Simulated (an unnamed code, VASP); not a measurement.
# Cross-check of K2IClO6 between VASP and the unnamed code

Aim: how closely do two programs agree when they are given the same cell, functional and k mesh? The cell is invented: As first built, before any earlier steps moved the atoms: Cl for half of the I in the KIO3 structure of space group R3c. It may not be a known or stable phase. The structure shown is the end of the unnamed-code relaxation below.

Calculated with the unnamed code; plane waves, with VASP 6.6.1 beside it; single point at PBE.

### Step 1. Set-up

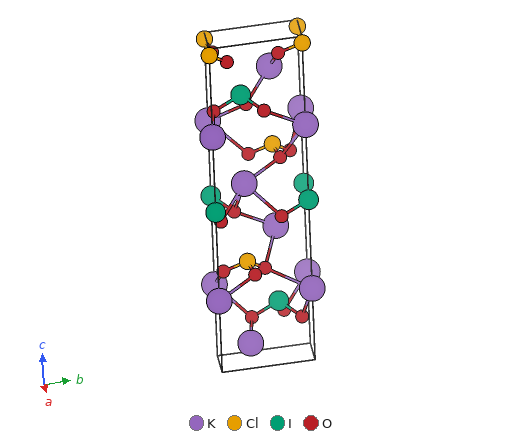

Start, viewed slightly off an axis; potassium purple, chlorine orange, iodine teal, oxygen red. This picture shows the conventional cell, with its axes. Bonds to atoms that aren't drawn are left out. Some periodic images of atoms are drawn too.

### Step 2. The unnamed code: relaxation, PBE

The unnamed code runs on its default PAW (the set named soft_2) files.

This run makes the geometry at which the two programs are then compared.

input.yaml reads:

```yaml
crystal:
  lattice:
    - [3.0773590667, 1.7767140855, 5.0330760904]
    - [-3.0773590667, 1.7767140855, 5.0330760904]
    - [0.0, -3.5534281711, 5.0330760904]
  atoms:
    - { symbol: K, position: [0.24579014, 0.24579014, 0.24579014] }
    - { symbol: K, position: [0.74579014, 0.74579014, 0.74579014] }
    - { symbol: Cl, position: [0.99590327, 0.99590327, 0.99590327] }
    - { symbol: I, position: [0.49590327, 0.49590327, 0.49590327] }
    - { symbol: O, position: [0.22718776, 0.74006483, 0.85343315] }
    - { symbol: O, position: [0.85343315, 0.22718776, 0.74006483] }
    - { symbol: O, position: [0.74006483, 0.85343315, 0.22718776] }
    - { symbol: O, position: [0.72718776, 0.35343315, 0.24006483] }
    - { symbol: O, position: [0.24006483, 0.72718776, 0.35343315] }
    - { symbol: O, position: [0.35343315, 0.24006483, 0.72718776] }
kpoints:
  mp_grid: { grid: [4, 4, 4] }
scf:
  occupations: { method: gaussian, width: 0.03 }
hamiltonian:
  xc: pbe
output:
  forces: true
  stress: true
relax:
  f_tol: 0.02
  max_steps: 60
  cell: {}
```

Run with:

```bash
$ dft run input.yaml --threads 2 --pin off --max-ram 4096MiB --backend cpu --events-out ev --progress --plain --runs-dir out
```

Numbers of over 12 decimals in the logs are rounded to 6 here.

Log:

```text
Engine: dft, aarch64-unknown-linux-gnu
Pseudopotentials: kind: paw
Pseudopotential: K, paw, valence charge 9, recommended cutoff 420 eV (normal), K.paw
Pseudopotential: Cl, paw, valence charge 7, recommended cutoff 420 eV (normal), Cl.paw
Pseudopotential: I, paw, valence charge 17, recommended cutoff 420 eV (normal), I.paw
Pseudopotential: O, paw, valence charge 6, recommended cutoff 420 eV (normal), O.paw
Functional definition: PBE
  parameter kappa = 0.804
  parameter beta = 0.066725
  exchange = pbe_x(kappa = kappa, mu = beta*pi^2/3)
  correlation = pbe_c(beta = beta)
Crystal: 10 atoms, lattice volume = 165.113 Å³
Basis set: ecut = 420 eV, 3227 PW (Γ), exchange–correlation on 90×90×90 points (8 copies of the dense FFT grid, shifted against one another)
Bands: 49, of which v1, the nominal top of the filled ones, is band 39 counted from 1 (38 counted from 0)
Symmetry: 3 space group operations
Space group: R3 (ITA 146), of the structure as read, at distance tolerance 5.5e-5 Å
k-points: 14 of 64 (time reversal used)
Non-local potential: K, projectors of the file, l = 0: 3, l = 1: 2, l = 2: 2
Non-local potential: Cl, projectors of the file, l = 0: 2, l = 1: 2, l = 2: 2
Non-local potential: I, projectors of the file, l = 0: 2, l = 1: 2, l = 2: 2, l = 3: 2
Non-local potential: O, projectors of the file, l = 0: 2, l = 1: 2, l = 2: 1
PAW form: soft (Blöchl's): semilocal exchange-correlation on the pseudo side does not see the compensation charge
PAW one-centre angular grid: K, 110 points (default); XC on 64 Gauss nodes
PAW one-centre angular grid: Cl, 110 points (default); XC on 64 Gauss nodes
PAW one-centre angular grid: I, 590 points (default); XC on 64 Gauss nodes
PAW one-centre angular grid: O, 110 points (default); XC on 64 Gauss nodes
Initial density: superposition of atomic densities (neutral atoms: chi_scale 0, normalization atom), corrected by the library's trained network
Initial wavefunctions: pseudopotential atomic-orbital guess
Functional: x = pbe(κ = 0.804, μ = 0.219515), c = pbe(β = 0.066725)
SCF iter   1: F=—  HF=-15063.088807 eV  |F-HF|=—  |Δ(HF+E_count)|=         —  Δρ=4.61e-3  dr2=2.22e-2  ethr=1.77e-3  ⟨swp⟩=9.1  Hψ=3621  notcnv=0  defer=10
preconditioner: auto → Resta (q_TF=auto, 2.408 Å⁻¹)  ε∞=3.8  [insulator: Δε(μ)=1.893 eV  Ē_g=13.735 eV  σ=0.030 eV  W_gap=1.00  n_scr=50 (ndim 8)  ℏωp=23.1 eV  f_vac=0.068  D(μ)=0.00/eV (n_scr^D=0)  ε∞_Penn≈3.8]
SCF iter   2: F=—  HF=-15063.085000 eV  |F-HF|=—  |Δ(HF+E_count)|=   3.81e-3  Δρ=2.35e-3  dr2=4.90e-3  ethr=2.84e-5  ⟨swp⟩=3.0  Hψ=1465  notcnv=0  defer=54
SCF iter   3: F=—  HF=-15063.085032 eV  |F-HF|=—  |Δ(HF+E_count)|=   3.12e-5  Δρ=9.92e-4  dr2=2.00e-3  ethr=6.28e-6  ⟨swp⟩=2.1  Hψ=1008  notcnv=0  defer=54
SCF iter   4: F=—  HF=-15063.084764 eV  |F-HF|=—  |Δ(HF+E_count)|=   2.67e-4  Δρ=2.84e-4  dr2=1.25e-4  ethr=2.56e-6  ⟨swp⟩=2.0  Hψ=839  notcnv=0  defer=54
SCF iter   5: F=—  HF=-15063.084784 eV  |F-HF|=—  |Δ(HF+E_count)|=   1.98e-5  Δρ=9.37e-5  dr2=1.84e-5  ethr=1.60e-7  ⟨swp⟩=2.0  Hψ=910  notcnv=0  defer=54
SCF iter   6: F=—  HF=-15063.084901 eV  |F-HF|=—  |Δ(HF+E_count)|=   1.17e-4  Δρ=2.06e-5  dr2=8.92e-7  ethr=2.36e-8  ⟨swp⟩=2.1  Hψ=992  notcnv=0  defer=54
SCF iter   7: F=—  HF=-15063.084902 eV  |F-HF|=—  |Δ(HF+E_count)|=   6.20e-7  Δρ=1.01e-5  dr2=1.39e-7  ethr=1.14e-9  ⟨swp⟩=2.1  Hψ=1049  notcnv=0  defer=54
SCF iter   8: F=-15063.084902 eV  HF=-15063.084902 eV  |F-HF|=3.19e-8  |Δ(HF+E_count)|=   2.32e-8  Δρ=5.87e-6  dr2=4.72e-8  ethr=1.28e-10  ⟨swp⟩=5.0  Hψ=2391  notcnv=0
SCF 1 converged in 8 iterations: F = -15063.084902 eV  dr2 = 4.72e-8
  greatest PAW one-centre occupation: 0.999 electrons in one spin orbital (limit 2), on the I atom at site 3 (counted from 0), in its partial waves of l = 2
relax step   1: F+E_penalty+E_count = -15063.08490169 eV  Δ(F+E_penalty+E_count) = +0.000e0 eV  max|allowed force component| = 6.575e0 eV/Å  Δτ_max = 0.0000 Å  P = -0.855 GPa  Ω = 165.113 Å³  (8 SCF iters, dr2 threshold 1.00e-7 eV, accepted)
[...]
relax step  34: F+E_penalty+E_count = -15065.67813323 eV  Δ(F+E_penalty+E_count) = -3.105e-3 eV  max|allowed force component| = 1.252e-2 eV/Å  Δτ_max = 0.0000 Å  P = +0.024 GPa  Ω = 200.802 Å³  stress off target by 9.10e-2 GPa  SCF on the basis re-selected at this cell (its energy is not comparable with the rows above)  (7 SCF iters)
[...]
relax step  35: F+E_penalty+E_count = -15065.67657804 eV  Δ(F+E_penalty+E_count) = +1.555e-3 eV  max|allowed force component| = 5.644e-3 eV/Å  Δτ_max = 0.0078 Å  P = -0.005 GPa  Ω = 201.494 Å³  energy of the carried Pulay correction = -1.810e-3 eV  (7 SCF iters, dr2 threshold 2.07e-8 eV, accepted)
[...]
relax step  36: F+E_penalty+E_count = -15065.67846611 eV  Δ(F+E_penalty+E_count) = -1.888e-3 eV  max|allowed force component| = 5.551e-3 eV/Å  Δτ_max = 0.0000 Å  P = +0.000 GPa  Ω = 201.494 Å³  stress off target by 3.09e-2 GPa  SCF on the basis re-selected at this cell (its energy is not comparable with the rows above)  (6 SCF iters)
basis re-selected at this cell: Δ(F+E_penalty+E_count) = -1.888e-3 eV, ΔP = +0.005 GPa vs the last step (what re-selecting the basis moved, of the pressure what is left beyond the Pulay correction that the steps carried, after the strain that the cell walked since its last selection, with what the two solves' SCF thresholds leave and, on support functions, any second-order correction that the steps lacked; it is no m [...]
SCF converged after 6 iterations
Free energy (F): -15065.678466 eV
Harris-Foulkes:  -15065.678466 eV  (|F-HF|=1.13e-10)
Internal energy: -15065.678466 eV  (E = F + TS)
E sigma→0 (E₀):  -15065.678466 eV
Fermi energy:    4.428448 eV
--- Per-component energies (eV) ---
  E_band       = -894.266174
  E_kinetic    = 1911.679572
  E_local      = -6873.256369  (includes V_loc(G=0)·N_el)
  E_nonlocal   = 252.212430
  E_hartree    = 2821.112937
  E_xc         = -946.974932
  E_vxc        = -1143.561705  (∫ρ·V_xc dr)
  E_paw        = -7986.074144  (= ΣΔE_a)
  E_vpaw       = -683.580403  (= ΣTr[D̂ρ^β])
  E_aug_tail   = 0.014511  (compensation charges beyond the density's cutoff)
  E_ewald      = -4244.392470
  E_smearing   = -0.000000  (= −TS)
  E_closure    = -0.000000  (closes the sum)
  Σ components = -15065.678466   (vs F -15065.678466, Δ=0.00e0)
--- Forces (eV/Å), atoms counted from 1 ---
  atom   1  K     -0.00000000    -0.00000000     0.00490648
  atom   2  K     -0.00000000    -0.00000000     0.00128735
  atom   3  Cl     0.00000000    -0.00000000     0.00237922
  atom   4  I      0.00000000     0.00000000    -0.00545890
  atom   5  O     -0.00523093    -0.00204099    -0.00440183
  atom   6  O      0.00438301    -0.00350963    -0.00440183
  atom   7  O      0.00084792     0.00555061    -0.00440183
  atom   8  O     -0.00131705     0.00089942     0.00336396
  atom   9  O     -0.00012039    -0.00159031     0.00336396
  atom  10  O      0.00143744     0.00069089     0.00336396
  max |Σ_I F_I| component: 5.37e-7 eV/Å
--- Stress (GPa, compression-positive) ---
       -0.015185       0.000000       0.000000
       -0.000000      -0.015185      -0.000000
        0.000000      -0.000000       0.030879
  P = ⅓ Tr σ = 0.0002 GPa (0.002 kbar)
--- Relaxed structure (30 steps of the walk, 28 accepted, 6 SCFs on fresh bases) ---
  F+E_penalty+E_count = -15065.67846611 eV   max|allowed force component| = 5.551e-3 eV/Å   (the final SCF, on the basis selected at the relaxed cell)
  cell:  # Å, volume = 201.4943 Å³
    - [3.085971, 1.781686, 6.107853]
    - [-3.085971, 1.781686, 6.107853]
    - [-1.6278720318781766e-18, -3.563372, 6.107853]
  atoms:
    - { symbol: K, position: [0.220411, 0.220411, 0.220411] }
    - { symbol: K, position: [0.726958, 0.726958, 0.726958] }
    - { symbol: Cl, position: [0.979738, 0.979738, 0.979738] }
    - { symbol: I, position: [0.494666, 0.494666, 0.494666] }
    - { symbol: O, position: [0.203072, 0.760708, 0.883261] }
    - { symbol: O, position: [0.883261, 0.203072, 0.760708] }
    - { symbol: O, position: [0.760708, 0.883261, 0.203072] }
    - { symbol: O, position: [0.745025, 0.388916, 0.222003] }
    - { symbol: O, position: [0.222003, 0.745025, 0.388916] }
    - { symbol: O, position: [0.388916, 0.222003, 0.745025] }
```

The job ended after 2.9 min (2 threads of Arm Neoverse V2, shared host; peak memory 0.48 GiB).

### Step 3. VASP: single point, PBE

The same cell, functional, mesh and smearing now go to VASP, with its own data sets and cutoff.

Lines of VASP's logs that name or quote its potential files are left out.

INCAR reads:

```
SYSTEM = K2IClO6
PREC = Accurate
ENCUT = 520
EDIFF = 1E-06
NELM = 100
ISMEAR = 0
SIGMA = 0.03
LREAL = .FALSE.
ALGO = Normal
GGA = PE
NBANDS = 44
LORBIT = 11
LWAVE = .FALSE.
LCHARG = .FALSE.
KPAR = 4
ISIF = 2
```

POSCAR reads:

```
K2IClO6
1.0
    3.0859708952      1.7816861270      6.1078527753
   -3.0859708952      1.7816861270      6.1078527753
    0.0000000000     -3.5633722541      6.1078527753
K Cl I O
2 1 1 6
Direct
    0.2204106286      0.2204106286      0.2204106286
    0.7269581765      0.7269581765      0.7269581765
    0.9797382062      0.9797382062      0.9797382062
    0.4946660588      0.4946660588      0.4946660588
    0.2030716701      0.7607077046      0.8832610166
    0.8832610166      0.2030716701      0.7607077046
    0.7607077046      0.8832610166      0.2030716701
    0.7450252622      0.3889164249      0.2220031515
    0.2220031515      0.7450252622      0.3889164249
    0.3889164249      0.2220031515      0.7450252622
```

KPOINTS reads:

```
Automatic mesh
0
Gamma
4 4 4
0 0 0
```

PAW data sets: K_sv, Cl, I and O (PBE family, release 64).

Run with:

```bash
$ mpirun -np 4 vasp_std
```

Log:

```text
[banner, memory and clock lines left out]
running    4 mpi-ranks, on    1 nodes
 distrk:  each k-point on    1 cores,    4 groups
 distr:  one band on    1 cores,    1 groups

 POSCAR found type information on POSCAR K ClI O
 POSCAR found :  4 types and      10 ions
 LDA part: xc-table for (Slater+PW92), standard interpolation
 POSCAR, INCAR and KPOINTS ok, starting setup
 FFT: planning ... GRIDC
 FFT: planning ... GRID_SOFT
 FFT: planning ... GRID
 WAVECAR not read
 entering main loop
       N       E                     dE             d eps       ncg     rms          rms(c)
DAV:   1     0.542442066855E+03    0.54244E+03   -0.33251E+04  1232   0.139E+03
DAV:   2    -0.946255899472E+01   -0.55190E+03   -0.53934E+03  1576   0.359E+02
DAV:   3    -0.541565254717E+02   -0.44694E+02   -0.44451E+02  1784   0.101E+02
DAV:   4    -0.552008395120E+02   -0.10443E+01   -0.10417E+01  1768   0.148E+01
DAV:   5    -0.552620640493E+02   -0.61225E-01   -0.61206E-01  1940   0.235E+00    0.521E+01
DAV:   6    -0.433105855217E+02    0.11951E+02   -0.50026E+01  1420   0.336E+01    0.209E+01
DAV:   7    -0.433381786403E+02   -0.27593E-01   -0.52830E+00  1556   0.108E+01    0.212E+01
DAV:   8    -0.433148634520E+02    0.23315E-01   -0.22243E-01  1632   0.231E+00    0.147E+01
DAV:   9    -0.433017765973E+02    0.13087E-01   -0.12963E-01  1480   0.189E+00    0.252E+00
DAV:  10    -0.432986206624E+02    0.31559E-02   -0.20921E-02  1432   0.705E-01    0.187E+00
DAV:  11    -0.432989345158E+02   -0.31385E-03   -0.28687E-03  1804   0.228E-01    0.114E+00
DAV:  12    -0.432990723621E+02   -0.13785E-03   -0.44994E-04  1640   0.128E-01    0.513E-01
DAV:  13    -0.432990514409E+02    0.20921E-04   -0.61044E-04  1460   0.124E-01    0.192E-01
DAV:  14    -0.432990544170E+02   -0.29761E-05   -0.38311E-05  1596   0.306E-02    0.138E-01
DAV:  15    -0.432990578999E+02   -0.34829E-05   -0.78941E-06  1472   0.152E-02    0.671E-02
DAV:  16    -0.432990617849E+02   -0.38850E-05   -0.93660E-06  1336   0.190E-02    0.308E-02
DAV:  17    -0.432990616597E+02    0.12522E-06   -0.13377E-06  1104   0.622E-03
   1 F= -.43299062E+02 E0= -.43299062E+02  d E =-.861303E-21
```

[end of part 1 of 2]

[Lines on the potential files, build, host, timing and source positions are cut from VASP's logs without a mark.]

[Logs are printed without paths, hosts, clocks, repeated set-up lines and the standing remarks that a program may print on its own settings, such as how far it seeks lower states.]

[Hosts, paths, dates, database ids (printed as entryN), source tags and the programs' standing remarks are cut or masked in the printed files.]
